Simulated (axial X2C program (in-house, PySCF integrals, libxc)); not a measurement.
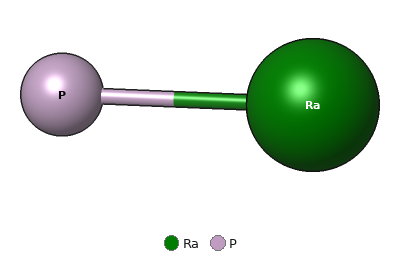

Figure 1. The molecule at the reference distance of 3.024 Å.

## Relativistic diatomic calculation, with input and output: RaP⁺

- system: RaP⁺, single determinant with M_S = 1 and |Λ| = 0.
- method: HF, spin-free X2C-1e, Ra dyall-cv3z, P dyall-v3z (cores contracted) (axial X2C program (in-house, PySCF integrals, libxc))

## Summary

- outcome: converged
- bond length rₑ: 3.089 Å
- ωₑ: 229.1 cm⁻¹
- energy at the minimum: −25316.31767 hartree
- depth below the fragments: 0.23 eV
- largest ⟨S²⟩ along the curve: 2.53
- hardware: 1 thread of Arm Neoverse V2, 24 GiB of memory available, shared host
- wall time: 4.9 s
- peak memory: 0.97 GiB

## Notes

Hartree–Fock lacks correlation, so it usually binds too weakly. ⟨S²⟩ reaches 2.53 where a pure state of this multiplicity has 2.00, so the determinant is spin-contaminated. Caveats: 7 of the 10 points asked for were kept.

## The input
```
{"zs": [88, 15], "q": 1, "bas": ["dyall-cv3z", "dyall-v3z"], "levels": ["PBE0", "HF", "PW91"], "cc": true, "r0": 2.75, "thr": -2.0, "nmax": 90, "npts": 10, "nst": 2, "ntry": 6}
```

The line is the task of a batch: nuclear charges, charge, bases, the levels to run, a first guess of the distance and further settings. This report covers HF without spin-orbit coupling. The log is that of the reference distance 3.024 Å.

The run was one of a batch that the task file lists, launched with:
```bash
python <driver script> task.json out
```

## Log
```
spin-free X2C-1e  HF
basis functions 225  fitting functions 1230  grid points 5086
iter        total energy     max residual
   1     -25316.280631524     7.74e-01
   2     -25316.316175630     1.07e-02
   3     -25316.317061197     1.46e-02
   4     -25316.317181638     2.50e-03
   5     -25316.317202669     1.41e-03
   6     -25316.317211132     1.35e-03
   7     -25316.317214866     2.39e-04
   8     -25316.317216122     2.36e-04
   9     -25316.317216535     1.88e-04
  10     -25316.317216646     4.33e-05
  11     -25316.317216662     1.60e-05
  12     -25316.317216665     1.05e-05
  13     -25316.317216665     1.83e-06
converged
one-electron -34906.43931376  Coulomb 9822.81185788  exact exchange -463.67981316  xc functional 0.00000000  nuclear repulsion 230.99005239
correlated 14  virtual 272  natural virtual 90  E(MP2) -0.265593567  MP2 remainder -0.013832983
iter   CCSD correlation   residual
   1     -0.275847177   1.13e-01
   2     -0.282850136   4.15e-02
   3     -0.284262236   1.79e-02
   4     -0.284358011   6.87e-03
   5     -0.284378118   2.11e-03
   6     -0.284376479   9.62e-04
   7     -0.284373926   3.65e-04
   8     -0.284376128   1.25e-04
   9     -0.284375471   4.86e-05
  10     -0.284375169   1.93e-05
  11     -0.284375019   7.22e-06
  12     -0.284374985   2.94e-06
  13     -0.284374973   1.23e-06
(T) -0.010561790457585554  T1 0.0199  D1 0.0514  max T2 0.058
```

## The points of the curve

```tsv
R (Å)	E (hartree)	dipole (D; origin at the first atom, positive when the second is positive)	highest filled (eV)	lowest empty (eV)
2.752	−25316.302117	−5.41	−11.04	−4.22
2.843	−25316.310119	−5.81	−10.94	−4.27
2.933	−25316.314911	−6.17	−10.81	−4.32
3.024	−25316.317217	−6.48	−10.67	−4.37
3.130	−25316.317528	−6.78	−10.47	−4.43
3.236	−25316.315996	−6.93	−10.22	−4.47
3.372	−25316.313068	−1.89	−9.32	−4.13
```

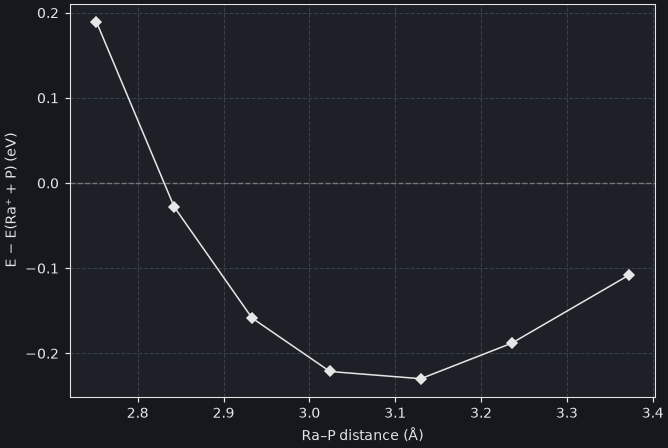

Figure 2. Energy at 7 bond lengths, for one set of occupations held fixed; the line joins the points. A polynomial of degree 5 through 7 points gives rₑ = 3.089 Å, ωₑ = 229.1 cm⁻¹, ωₑxₑ = 2.3 cm⁻¹ and Bₑ = 0.06485 cm⁻¹. The minimum lies 0.23 eV below Ra⁺ + P, each computed as one determinant at the same level.

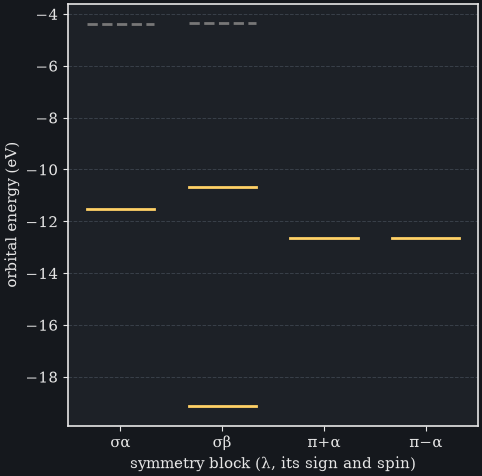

Figure 3. Orbital energies near the frontier at 3.02 Å, filled (solid) and empty (dashed); a label such as π−α means λ = −1 and α spin. The highest filled orbital (σβ; 75 % P p, 10 % Ra d) lies at −10.67 eV, the lowest empty one (σα; 78 % Ra s, 11 % Ra p) at −4.37 eV.
